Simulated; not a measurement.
# Simulated STM of Cu(111)-(√3×√3)R30°-Na, top site

Wanted: filled- and empty-state images of Cu(111)-(√3×√3)R30°-Na, top site.

Calculated with an electronic-structure code; plane-wave DFT, PBE, built-in PAW, in the first sound run; inputs show where later runs differ.

## 1. Starting point

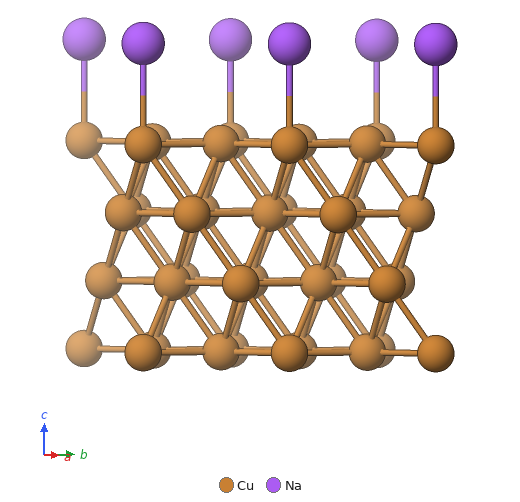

The cell as given, from the side, with the c axis up (copper orange, sodium purple). 1×2×1 cells are drawn. Some periodic images of atoms are drawn too.

The cell holds 13 atoms: 12 Cu and 1 Na. Its edges and angles: a = 4.421 Å, b = 4.421 Å, c = 26.292 Å, α = 90.0°, β = 90.0°, γ = 60.0°. Vacuum lies along c.

## 2. Relaxation

The structure is relaxed first, because levels and dipoles at a surface follow the positions of the outer atoms.

input.yaml

```yaml
crystal:
  lattice:
    - [4.4213289857, 0.0, 0.0]
    - [2.2106644929, 3.8289832201, 0.0]
    - [0.0, 0.0, 26.2917190454]
  atoms:
    - { symbol: Cu, position: [0.0, 0.0, 0.3232957109] }
    - { symbol: Cu, position: [0.33333333, 0.33333333, 0.3232957109] }
    - { symbol: Cu, position: [0.66666667, 0.66666667, 0.3232957109] }
    - { symbol: Cu, position: [0.0, 0.66666667, 0.4025691304] }
    - { symbol: Cu, position: [0.33333333, 0.0, 0.4025691304] }
    - { symbol: Cu, position: [0.66666667, 0.33333333, 0.4025691304] }
    - { symbol: Cu, position: [0.0, 0.33333333, 0.4818425498] }
    - { symbol: Cu, position: [0.33333333, 0.66666667, 0.4818425498] }
    - { symbol: Cu, position: [0.66666667, 0.0, 0.4818425498] }
    - { symbol: Cu, position: [0.0, 0.0, 0.5611159692] }
    - { symbol: Cu, position: [0.33333333, 0.33333333, 0.5611159692] }
    - { symbol: Cu, position: [0.66666667, 0.66666667, 0.5611159692] }
    - { symbol: Na, position: [0.0, 0.0, 0.6767042891] }
kpoints:
  mp_grid: { grid: [7, 7, 1] }
hamiltonian:
  xc: pbe
scf:
  occupations: { method: fermi_dirac, width: 0.1 }
  convergence: { dr2_threshold: 1.0e-08 }
efield:
  axis: 3
  dipole_correction: true
  ramp_position: 0.97
  ramp_width: 0.06
relax:
  f_tol: 0.015
  max_steps: 90
  constraints: [{ sites: [0, 1, 2, 3, 4, 5] }]
output:
  write_potential: true
  write_density: true
  volumetric_format: npy
```

On the command line:

```sh
$ dft run input.yaml --threads 4 --pin off --max-ram 6144MiB --backend cpu --events-out ev --progress --plain --runs-dir out
```

Numbers of over 12 decimals in the logs are rounded to 6 here.

The program printed:

```text
Engine: dft, x86_64-unknown-linux-gnu
Pseudopotentials: kind: paw
Pseudopotential: Cu, paw, valence charge 19, recommended cutoff 420 eV (normal), Cu.paw
Pseudopotential: Na, paw, valence charge 9, recommended cutoff 420 eV (normal), Na.paw
Functional definition: PBE
  parameter kappa = 0.804
  parameter beta = 0.066725
  exchange = pbe_x(kappa = kappa, mu = beta*pi^2/3)
  correlation = pbe_c(beta = beta)
Crystal: 13 atoms, lattice volume = 445.098 Å³
Basis set: ecut = 420 eV, 8769 PW (Γ), exchange–correlation on 60×60×360 points (8 copies of the dense FFT grid, shifted against one another)
Bands: 143, of which v1, the nominal top of the filled ones, is band 119 counted from 1 (118 counted from 0)
Symmetry: 6 space group operations
Space group: P31m (ITA 157), of the structure as read, at distance tolerance 7.6e-5 Å
k-points: 8 of 49 (time reversal used)
Non-local potential: Cu, projectors of the file, l = 0: 3, l = 1: 2, l = 2: 3, l = 3: 1
Non-local potential: Na, projectors of the file, l = 0: 3, l = 1: 2, l = 2: 1
PAW form: soft (Blöchl's): semilocal exchange-correlation on the pseudo side does not see the compensation charge
PAW one-centre angular grid: Cu, 590 points (default); XC on 64 Gauss nodes
PAW one-centre angular grid: Na, 110 points (default); XC on 64 Gauss nodes
Initial density: superposition of atomic densities (neutral atoms: chi_scale 0, normalization atom), corrected by the library's trained network
Initial wavefunctions: pseudopotential atomic-orbital guess
Functional: x = pbe(κ = 0.804, μ = 0.219515), c = pbe(β = 0.066725)
SCF iter   1: F=—  HF=-80986.104668 eV  |F-HF|=—  |Δ(HF+E_count)|=         —  Δρ=1.70e-3  dr2=3.63e-1  ethr=1.77e-3  p=0.141 e·Å  D=5.73e-2 V/Å  ΔV_dip=-1.51 eV  dr2_dipole=3.06e-1  V_vac-E_F(+/−)=3.20/4.71 eV  ⟨swp⟩=7.1  Hψ=4725  notcnv=0  defer=58
efield: sawtooth ramp at fractional position 0.9700 (set: `efield.ramp_position`, or a place that a band, a saddle search or an elastic batch's reference lends), width 0.0600; the density the first Hamiltonian is built on has a dipole p = 0.141 e·Å; the dipole correction subtracts the counter field D = 5.73e-2 V/Å, which shifts the + side's vacuum level by -1.51 eV against the − side's; the planar-averaged density in the ramp window peaks in size at 6.1e-5 e/Å³
preconditioner: auto → LDOS  [metal: Δε(μ)=0.034 eV  Ē_g=8.532 eV  σ=0.100 eV  W_gap=0.09  n_scr=110 (ndim 8)  ℏωp=20.8 eV  f_vac=0.608  D(μ)=5.59/eV (n_scr^D=12)  β→1.0]
SCF iter   2: F=—  HF=-80986.095170 eV  |F-HF|=—  |Δ(HF+E_count)|=   9.50e-3  Δρ=1.73e-3  dr2=1.30e-2  ethr=1.53e-4  p=0.192 e·Å  D=7.81e-2 V/Å  ΔV_dip=-2.05 eV  dr2_dipole=4.59e-5  V_vac-E_F(+/−)=2.77/4.83 eV  ⟨swp⟩=2.1  Hψ=1457  notcnv=0  defer=84
SCF iter   3: F=—  HF=-80986.099918 eV  |F-HF|=—  |Δ(HF+E_count)|=   4.75e-3  Δρ=2.97e-3  dr2=2.53e-2  ethr=5.48e-6  p=0.188 e·Å  D=7.64e-2 V/Å  ΔV_dip=-2.01 eV  dr2_dipole=4.47e-6  V_vac-E_F(+/−)=2.77/4.78 eV  ⟨swp⟩=3.0  Hψ=2113  notcnv=0  defer=84
SCF iter   4: F=—  HF=-80986.096286 eV  |F-HF|=—  |Δ(HF+E_count)|=   3.63e-3  Δρ=1.20e-3  dr2=4.14e-3  ethr=5.48e-6  p=0.192 e·Å  D=7.80e-2 V/Å  ΔV_dip=-2.05 eV  dr2_dipole=1.11e-4  V_vac-E_F(+/−)=2.76/4.81 eV  ⟨swp⟩=2.0  Hψ=2002  notcnv=0  defer=84
SCF iter   5: F=—  HF=-80986.095533 eV  |F-HF|=—  |Δ(HF+E_count)|=   7.53e-4  Δρ=2.17e-4  dr2=1.89e-4  ethr=1.75e-6  p=0.193 e·Å  D=7.84e-2 V/Å  ΔV_dip=-2.06 eV  dr2_dipole=5.64e-8  V_vac-E_F(+/−)=2.75/4.81 eV  ⟨swp⟩=2.0  Hψ=1578  notcnv=0  defer=84
SCF iter   6: F=—  HF=-80986.095502 eV  |F-HF|=—  |Δ(HF+E_count)|=   3.15e-5  Δρ=2.18e-4  dr2=1.51e-4  ethr=7.99e-8  p=0.194 e·Å  D=7.88e-2 V/Å  ΔV_dip=-2.07 eV  dr2_dipole=6.41e-7  V_vac-E_F(+/−)=2.74/4.81 eV  ⟨swp⟩=3.4  Hψ=2275  notcnv=0  defer=84
SCF iter   7: F=—  HF=-80986.095488 eV  |F-HF|=—  |Δ(HF+E_count)|=   1.35e-5  Δρ=4.14e-5  dr2=2.16e-5  ethr=6.38e-8  p=0.194 e·Å  D=7.91e-2 V/Å  ΔV_dip=-2.08 eV  dr2_dipole=8.28e-9  V_vac-E_F(+/−)=2.74/4.81 eV  ⟨swp⟩=2.0  Hψ=1542  notcnv=0  defer=84
SCF iter   8: F=—  HF=-80986.095480 eV  |F-HF|=—  |Δ(HF+E_count)|=   8.09e-6  Δρ=2.91e-5  dr2=5.58e-6  ethr=9.10e-9  p=0.195 e·Å  D=7.93e-2 V/Å  ΔV_dip=-2.08 eV  dr2_dipole=7.27e-8  V_vac-E_F(+/−)=2.73/4.82 eV  ⟨swp⟩=2.6  Hψ=1659  notcnv=0  defer=84
SCF iter   9: F=—  HF=-80986.095855 eV  |F-HF|=—  |Δ(HF+E_count)|=   3.75e-4  Δρ=3.09e-5  dr2=3.23e-6  ethr=2.35e-9  p=0.196 e·Å  D=7.95e-2 V/Å  ΔV_dip=-2.09 eV  dr2_dipole=5.60e-8  V_vac-E_F(+/−)=2.73/4.82 eV  ⟨swp⟩=2.6  Hψ=1846  notcnv=0  defer=83
SCF iter  10: F=—  HF=-80986.095854 eV  |F-HF|=—  |Δ(HF+E_count)|=   3.68e-7  Δρ=6.96e-6  dr2=2.67e-7  ethr=1.36e-9  p=0.196 e·Å  D=7.96e-2 V/Å  ΔV_dip=-2.09 eV  dr2_dipole=4.71e-8  V_vac-E_F(+/−)=2.72/4.82 eV  ⟨swp⟩=2.0  Hψ=1550  notcnv=0  defer=83
SCF iter  11: F=—  HF=-80986.095855 eV  |F-HF|=—  |Δ(HF+E_count)|=   5.02e-7  Δρ=7.25e-6  dr2=2.30e-7  ethr=1.13e-10  p=0.196 e·Å  D=7.96e-2 V/Å  ΔV_dip=-2.09 eV  dr2_dipole=8.29e-9  V_vac-E_F(+/−)=2.72/4.82 eV  ⟨swp⟩=3.0  Hψ=2060  notcnv=0  defer=83
SCF iter  12: F=—  HF=-80986.095855 eV  |F-HF|=—  |Δ(HF+E_count)|=   5.49e-8  Δρ=3.81e-6  dr2=7.84e-8  ethr=9.70e-11  p=0.196 e·Å  D=7.96e-2 V/Å  ΔV_dip=-2.09 eV  dr2_dipole=2.55e-10  V_vac-E_F(+/−)=2.72/4.82 eV  ⟨swp⟩=2.1  Hψ=1523  notcnv=0  defer=83
SCF iter  13: F=—  HF=-80986.095855 eV  |F-HF|=—  |Δ(HF+E_count)|=   5.96e-8  Δρ=1.21e-6  dr2=1.09e-8  ethr=3.31e-11  p=0.196 e·Å  D=7.96e-2 V/Å  ΔV_dip=-2.09 eV  dr2_dipole=2.85e-9  V_vac-E_F(+/−)=2.72/4.82 eV  ⟨swp⟩=2.4  Hψ=1546  notcnv=0  defer=83
SCF iter  14: F=-80986.095855 eV  HF=-80986.095855 eV  |F-HF|=5.95e-9  |Δ(HF+E_count)|=   1.01e-8  Δρ=5.40e-7  dr2=4.25e-9  ethr=4.22e-12  p=0.196 e·Å  D=7.96e-2 V/Å  ΔV_dip=-2.09 eV  dr2_dipole=1.50e-9  V_vac-E_F(+/−)=2.72/4.82 eV  ⟨swp⟩=8.6  Hψ=6765  notcnv=0
SCF 1 converged in 14 iterations: F = -80986.095855 eV  dr2 = 4.25e-9
  greatest PAW one-centre occupation: 1.000 electrons in one spin orbital (limit 2), on the Cu atom at site 0 (counted from 0), in its partial waves of l = 0
relax step   1: F+E_penalty+E_count = -80986.09585503 eV  Δ(F+E_penalty+E_count) = +0.000e0 eV  max|allowed force component| = 4.888e-1 eV/Å  Δτ_max = 0.0000 Å  (14 SCF iters, accepted)
Initial density: handed on by an earlier stage of this run
Initial wavefunctions: those handed on with the density
iter 1 solved again at ethr=1.26e-5 eV; its pass at ethr=3.10e-3 eV (dr2=3.00e-2 eV) is discarded
[...]
relax step   5: F+E_penalty+E_count = -80986.29349926 eV  Δ(F+E_penalty+E_count) = -3.037e-3 eV  max|allowed force component| = 2.464e-2 eV/Å  Δτ_max = 0.0567 Å  (11 SCF iters, accepted)
SCF iter   1: F=—  HF=-80986.294211 eV  |F-HF|=—  |Δ(HF+E_count)|=         —  Δρ=7.13e-4  dr2=1.45e-3  ethr=6.55e-6  p=0.237 e·Å  D=9.64e-2 V/Å  ΔV_dip=-2.54 eV  dr2_dipole=1.46e-4  V_vac-E_F(+/−)=2.32/4.85 eV  ⟨swp⟩=3.0  Hψ=2465  notcnv=0  defer=100
efield: sawtooth ramp at fractional position 0.9700 (set: `efield.ramp_position`, or a place that a band, a saddle search or an elastic batch's reference lends), width 0.0600; the density the first Hamiltonian is built on has a dipole p = 0.237 e·Å; the dipole correction subtracts the counter field D = 9.64e-2 V/Å, which shifts the + side's vacuum level by -2.54 eV against the − side's; the planar-averaged density in the ramp window peaks in size at 2.3e-5 e/Å³
preconditioner: auto → LDOS  [metal: Δε(μ)=0.090 eV  Ē_g=8.474 eV  σ=0.100 eV  W_gap=0.22  n_scr=110 (ndim 8)  ℏωp=20.8 eV  f_vac=0.607  D(μ)=5.14/eV (n_scr^D=12)  β→1.0]
SCF iter   2: F=—  HF=-80986.293726 eV  |F-HF|=—  |Δ(HF+E_count)|=   4.86e-4  Δρ=3.42e-4  dr2=7.31e-4  ethr=6.13e-7  p=0.236 e·Å  D=9.60e-2 V/Å  ΔV_dip=-2.52 eV  dr2_dipole=6.36e-5  V_vac-E_F(+/−)=2.33/4.85 eV  ⟨swp⟩=2.0  Hψ=2173  notcnv=0  defer=100
SCF iter   3: F=—  HF=-80986.293665 eV  |F-HF|=—  |Δ(HF+E_count)|=   6.08e-5  Δρ=4.31e-4  dr2=5.02e-4  ethr=3.09e-7  p=0.236 e·Å  D=9.61e-2 V/Å  ΔV_dip=-2.53 eV  dr2_dipole=8.80e-6  V_vac-E_F(+/−)=2.33/4.85 eV  ⟨swp⟩=2.0  Hψ=1946  notcnv=0  defer=100
SCF iter   4: F=—  HF=-80986.293562 eV  |F-HF|=—  |Δ(HF+E_count)|=   1.03e-4  Δρ=4.28e-5  dr2=8.23e-6  ethr=2.12e-7  p=0.236 e·Å  D=9.61e-2 V/Å  ΔV_dip=-2.53 eV  dr2_dipole=5.25e-7  V_vac-E_F(+/−)=2.32/4.85 eV  ⟨swp⟩=2.0  Hψ=1541  notcnv=0  defer=100
SCF iter   5: F=—  HF=-80986.293919 eV  |F-HF|=—  |Δ(HF+E_count)|=   3.57e-4  Δρ=3.03e-5  dr2=3.19e-6  ethr=3.47e-9  p=0.236 e·Å  D=9.61e-2 V/Å  ΔV_dip=-2.53 eV  dr2_dipole=5.41e-8  V_vac-E_F(+/−)=2.32/4.85 eV  ⟨swp⟩=3.0  Hψ=2225  notcnv=0  defer=100
SCF iter   6: F=—  HF=-80986.293920 eV  |F-HF|=—  |Δ(HF+E_count)|=   2.84e-7  Δρ=1.42e-5  dr2=1.06e-6  ethr=1.34e-9  p=0.236 e·Å  D=9.61e-2 V/Å  ΔV_dip=-2.53 eV  dr2_dipole=6.32e-9  V_vac-E_F(+/−)=2.32/4.85 eV  ⟨swp⟩=2.0  Hψ=1521  notcnv=0  defer=100
SCF iter   7: F=—  HF=-80986.293920 eV  |F-HF|=—  |Δ(HF+E_count)|=   1.88e-7  Δρ=5.43e-6  dr2=2.32e-7  ethr=4.47e-10  p=0.236 e·Å  D=9.61e-2 V/Å  ΔV_dip=-2.53 eV  dr2_dipole=6.60e-9  V_vac-E_F(+/−)=2.32/4.85 eV  ⟨swp⟩=2.0  Hψ=1368  notcnv=0  defer=100
SCF iter   8: F=—  HF=-80986.293920 eV  |F-HF|=—  |Δ(HF+E_count)|=   1.47e-7  Δρ=5.42e-6  dr2=1.08e-7  ethr=9.79e-11  p=0.237 e·Å  D=9.62e-2 V/Å  ΔV_dip=-2.53 eV  dr2_dipole=3.19e-9  V_vac-E_F(+/−)=2.32/4.85 eV  ⟨swp⟩=2.2  Hψ=1570  notcnv=0  defer=100
SCF iter   9: F=-80986.293920 eV  HF=-80986.293920 eV  |F-HF|=1.50e-8  |Δ(HF+E_count)|=   2.03e-8  Δρ=1.18e-6  dr2=8.23e-9  ethr=4.22e-12  p=0.237 e·Å  D=9.62e-2 V/Å  ΔV_dip=-2.53 eV  dr2_dipole=2.51e-9  V_vac-E_F(+/−)=2.32/4.85 eV  ⟨swp⟩=8.2  Hψ=8142  notcnv=0
SCF 6 converged in 9 iterations: F = -80986.293920 eV  dr2 = 8.23e-9
relax step   6: F+E_penalty+E_count = -80986.29391984 eV  Δ(F+E_penalty+E_count) = -4.206e-4 eV  max|allowed force component| = 5.979e-4 eV/Å  Δτ_max = 0.0157 Å  (9 SCF iters, accepted)
NSCF: frozen V_eff on 8 k-points
the band table was solved once a step of the walk had ended and its energy, with any forces and stress, was formed, with the checks that follow a solve (5592 applications of the Hamiltonian). They found nothing against the state; the energy, forces and stress were not computed again (output.eigenvalues in the input reference)
WARN: The output density's exchange-correlation potential varies sharply where the density is thin. Do not read a vacuum level from v_tot or v_xc, or from such a field of the output density. On a cell that repeats whose density bears no net charge and no dipole along the vacuum's axis use v_es (v_loc + v_h of the components); under efield.dipole_correction with no amplitude use v_es + v_field, which holds any externa [...]
SCF converged after 9 iterations
Free energy (F): -80986.293920 eV
Harris-Foulkes:  -80986.293920 eV  (|F-HF|=1.50e-8)
Internal energy: -80986.129050 eV  (E = F + TS)
E sigma→0 (E₀):  -80986.211485 eV
Entropy (-TS):   -0.164869 eV (-12.682 meV/atom)
Fermi energy:    3.384857 eV
Dipole field:    D = 0.096221 V/Å  (p = 0.236680 e·Å, saw-weighted, corrected)
Work function:   Φ+ = 2.3212 eV   Φ− = 4.8511 eV
Levels:          The Fermi level and band energies are counted from a zero that moves with the ramp; work functions are not
--- Per-component energies (eV) ---
  E_band       = -7556.839324
  E_kinetic    = 3715.508503
  E_local      = -633503.053264  (includes V_loc(G=0)·N_el)
  E_nonlocal   = 4802.664410
  E_hartree    = 312153.422893
  E_xc         = -1107.089703
  E_vxc        = -1427.891482  (∫ρ·V_xc dr)
  E_paw        = -20227.499705  (= ΣΔE_a)
  E_vpaw       = -5480.367176  (= ΣTr[D̂ρ^β])
  E_aug_tail   = 0.003208  (compensation charges beyond the density's cutoff)
  E_efield     = 0.011387  (sawtooth field / dipole correction)
  E_vefield    = 29.517287  (∫n·V_field dr)
  E_ewald      = 253179.903221
  E_smearing   = -0.164869  (= −TS)
  E_closure    = -0.000000  (closes the sum)
  Σ components = -80986.293920   (vs F -80986.293920, Δ=0.00e0)
--- Forces (eV/Å), atoms counted from 1 ---
  atom   1  Cu     0.00000000    -0.00000000    -0.02227829
  atom   2  Cu    -0.00000000    -0.00000000    -0.01218747
  atom   3  Cu     0.00000000    -0.00000000    -0.01218747
  atom   4  Cu     0.00576359     0.00998283     0.01523346
  atom   5  Cu    -0.01152718     0.00000000     0.01523346
  atom   6  Cu     0.00576359    -0.00998283     0.01523346
  atom   7  Cu    -0.00006536    -0.00011321     0.00030599
  atom   8  Cu    -0.00006536     0.00011321     0.00030599
  atom   9  Cu     0.00013073    -0.00000000     0.00030599
  atom  10  Cu     0.00000000     0.00000000    -0.00050969
  atom  11  Cu    -0.00000000     0.00000000    -0.00000283
  atom  12  Cu     0.00000000     0.00000000    -0.00000283
  atom  13  Na     0.00000000     0.00000000     0.00059791
  max |Σ_I F_I| component: 4.77e-5 eV/Å
--- Band table (eV; the first three rows and the last of 8) ---
  k-point 0: bands = [... 115 lower, 1.8159, 2.7035, 3.5421, 5.5290, 6.7437, 6.7777, 6.8687, 6.9917, ... 20 higher]
  k-point 1: bands = [... 115 lower, 2.0803, 3.1247, 3.8672, 4.5974, 5.3918, 5.4984, 5.7383, 5.8611, ... 20 higher]
  k-point 2: bands = [... 115 lower, 2.7512, 2.9307, 3.4145, 3.8658, 4.2538, 4.6475, 4.7925, 4.8635, ... 20 higher]
  k-point 7: bands = [... 115 lower, 1.9072, 2.0419, 2.0551, 2.3991, 3.2141, 3.2197, 4.1602, 5.2827, ... 20 higher]
--- Relaxed structure (6 steps of the walk, 6 accepted, 0 SCFs on fresh bases) ---
  F+E_penalty+E_count = -80986.29391984 eV   max|allowed force component| = 5.979e-4 eV/Å
  atoms:
    - { symbol: Cu, position: [0.0, 0.0, 0.323296] }
    - { symbol: Cu, position: [0.333333, 0.333333, 0.323296] }
    - { symbol: Cu, position: [0.666667, 0.666667, 0.323296] }
    - { symbol: Cu, position: [0.0, 0.66666667, 0.402569] }
    - { symbol: Cu, position: [0.33333333, 0, 0.402569] }
    - { symbol: Cu, position: [0.666667, 0.333333, 0.402569] }
    - { symbol: Cu, position: [5.551115123125783e-17, 0.338349, 0.482169] }
    - { symbol: Cu, position: [0.338349, 0.661651, 0.482169] }
    - { symbol: Cu, position: [0.661651, 1.345041179022849e-19, 0.482169] }
    - { symbol: Cu, position: [-1.5853914846141686e-18, -4.960312510104591e-19, 0.557212] }
    - { symbol: Cu, position: [0.333333, 0.333333, 0.565478] }
    - { symbol: Cu, position: [0.666667, 0.666667, 0.565478] }
    - { symbol: Na, position: [-8.225685451547828e-18, -2.5736211431365957e-18, 0.656448] }
```

Run time: 74 s. Hardware: 4 threads of Intel Xeon 6975P-C (Granite Rapids), shared host; peak memory 1.8 GiB.

Relaxation path:

| step | energy less that of the first step (eV) | largest force component (eV/Å) |
| --- | --- | --- |
| 1 | 0.0000 | 0.4888 |
| 2 | -0.0578 | 0.4704 |
| 3 | -0.1515 | 0.2705 |
| 4 | -0.1946 | 0.0744 |
| 5 | -0.1976 | 0.0246 |
| 6 | -0.1981 | 0.0006 |

Forces are held to the 6 operations that the run works with; a distortion that breaks them can't arise in this run.

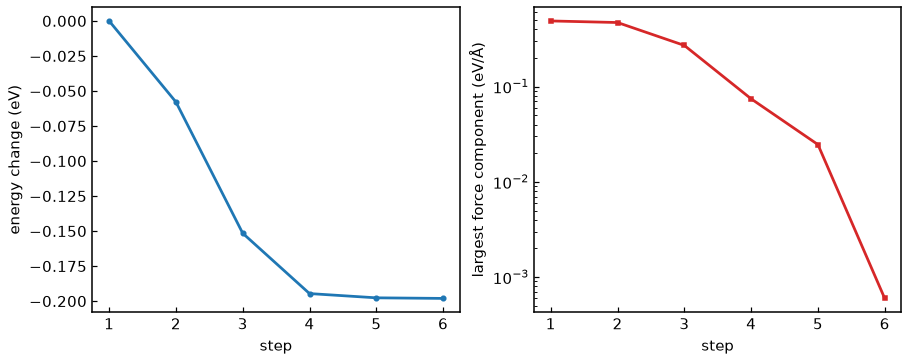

Energy and largest force along the relaxation.

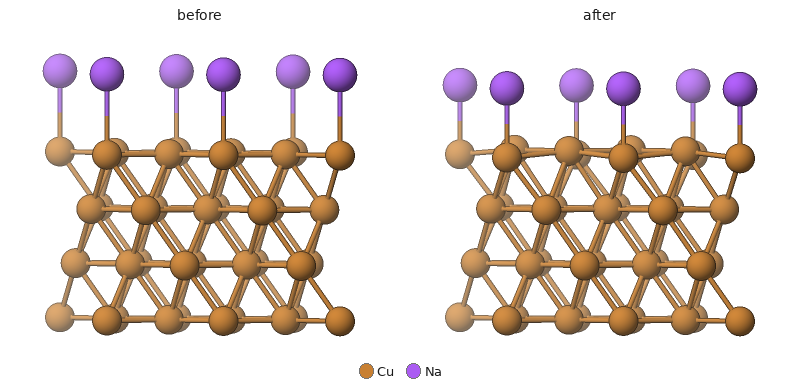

Before and after, at one scale.

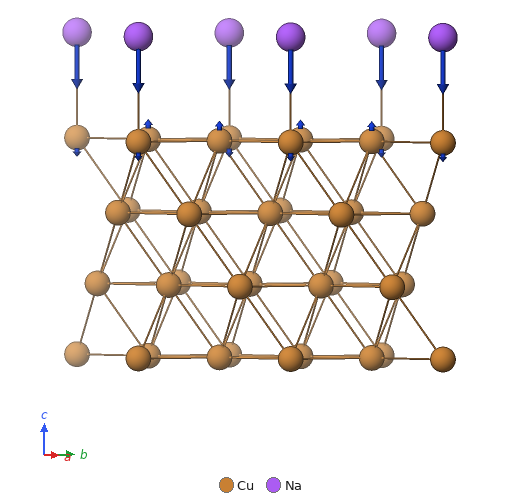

Displacements in the relaxation, exaggerated; the longest in the cell stands for 0.53 Å. 1×2×1 cells are drawn. Some periodic images of atoms are drawn too.

The atoms that moved most (Å):

| atom | dx | dy | dz | length |
| --- | --- | --- | --- | --- |
| Na13 | 0.000 | 0.000 | -0.533 | 0.533 |
| Cu12 | 0.000 | 0.000 | 0.115 | 0.115 |
| Cu11 | 0.000 | 0.000 | 0.115 | 0.115 |
| Cu10 | 0.000 | 0.000 | -0.103 | 0.103 |
| Cu8 | 0.011 | -0.019 | 0.009 | 0.024 |
| Cu9 | -0.022 | 0.000 | 0.009 | 0.024 |
| Cu7 | 0.011 | 0.019 | 0.009 | 0.024 |

Numbers from this step:

| Item | Value |
| --- | --- |
| energy at zero smearing | -80986.2115 eV |
| work function, upper face | 2.321 eV |
| work function, lower face | 4.851 eV |
| dipole along the normal | 0.2367 e·Å |
| step between the vacuum levels | -2.530 eV |

The relaxation took 6 steps and lowered the energy by 0.20 eV; the largest force on the free atoms ends at 6.0e-4 eV/Å.

The work function of the upper face is 2.32 eV.

[end of part 1 of 3]

[Logs are printed without paths, hosts, clocks, repeated set-up lines and the standing remarks that a program may print on its own settings, such as how far it seeks lower states.]

[Hosts, paths, dates, database ids (printed as entryN), source tags and the programs' standing remarks are cut or masked in the printed files.]
